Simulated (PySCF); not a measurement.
## Electronic structure of C6H5O2 (SMILES Oc1c[c]ccc1O) (doublet) in real space

```xyz
13

O    -1.9944    0.9106   -0.4125
C    -0.6850    0.5424   -0.2102
C     0.3863    1.4125   -0.3891
C     1.6388    0.9221   -0.1557
C     1.9248   -0.3489    0.2377
C     0.8480   -1.2161    0.4161
C    -0.4481   -0.7788    0.1954
O    -1.4917   -1.6338    0.3739
H    -2.0300    1.8330   -0.6860
H     0.2133    2.4333   -0.7008
H     2.9332   -0.6887    0.4090
H     1.0065   -2.2364    0.7272
H    -2.3059   -1.1507    0.1774
```

Geometry: GFN2-xTB.

Level of theory: PySCF 2.14.0, density-fitted response routines, UKS B3LYP, pcH-1 on C H O, non-relativistic, mean-field spin-orbit, GIAO.

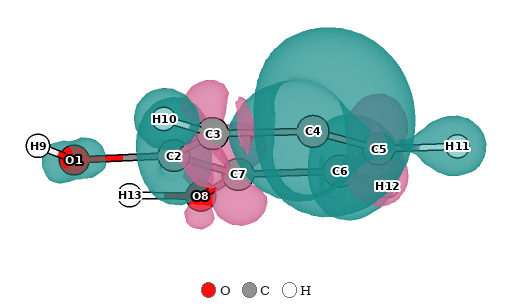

Figure 1. Isosurfaces of the spin density (α minus β) at +0.015 (teal) and −0.015 e/Å³ (pink), seen from one side.

### Which atoms carry the spin?

The unpaired spin (1 electron) lies mostly on C4 (about 0.8), in electrons by Hirshfeld's partition.

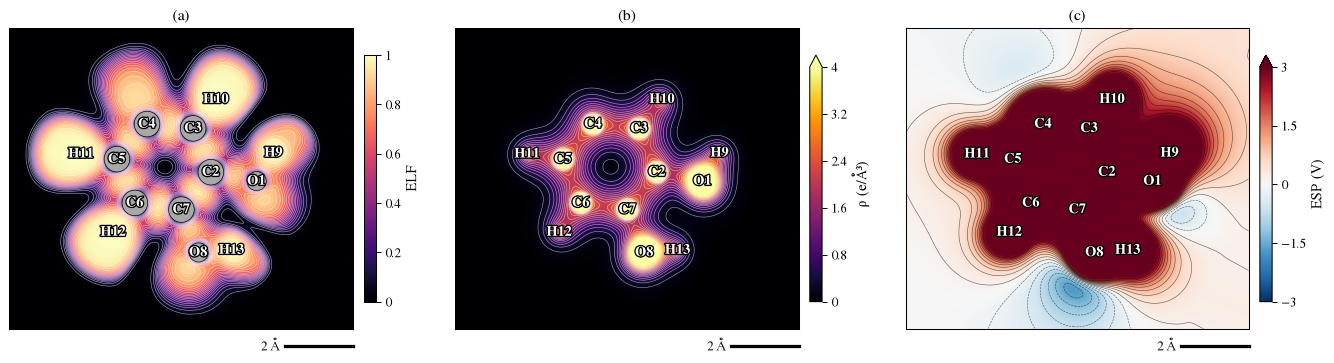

Figure 2. (a) electron localisation function; (b) electron density; (c) electrostatic potential on the molecular plane. Grey discs cover the atomic cores in the ELF map.

### Read the bonding off the picture.

- The plane passes through O, C and H nuclei.
- C–O (1.36 Å): ρ at the midpoint is about 2.3 e/Å³, with its minimum of 2 e/Å³ about 0.5 Å from C; the ELF peaks at about 0.90 between the atoms: a polar covalent bond.
- C–C (1.36 Å): ρ is about 2.2 e/Å³ halfway; the ELF peaks at about 0.95 between the atoms, as expected for localised, covalent bonding.
- O–H (0.96 Å): ρ is about 3.7 e/Å³ halfway; the ELF climbs to about 1 towards the hydrogen, as it does in any bond to H; a covalent bond by its length.
- C–C (1.40 Å): ρ is about 2.1 e/Å³ halfway; the ELF peaks at about 0.95 between the atoms, as expected for a covalent bond.
- C–H (1.08 Å): ρ is about 2.1 e/Å³ halfway; the ELF climbs to about 1 towards the hydrogen; an ordinary covalent bond to hydrogen.
- The ELF also peaks beside O8, O1 and C4, away from the bonds: non-bonding electrons, paired or unpaired.
- In this plane, outside the dense part of the molecule, the potential is most negative (−1.7 V) near O8.

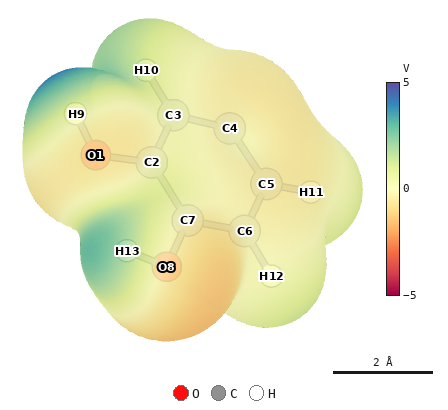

Figure 3. The electrostatic potential painted on the density surface at 0.004 e/bohr³, seen at a tilt; red is negative and blue positive.

### Where is the surface potential most negative and most positive?

The most negative region (about −1.5 V, or −35 kcal/mol for a unit charge) lies over O8, the most positive (about +4.0 V, or +92 kcal/mol for a unit charge) over H9. O8 is a likely acceptor of a hydrogen bond.

The PySCF run behind this (13 atoms in its input) took 51 s on one thread of Arm Neoverse V1, with a peak memory of 1 GiB. The host was shared with other jobs, which can slow a run.
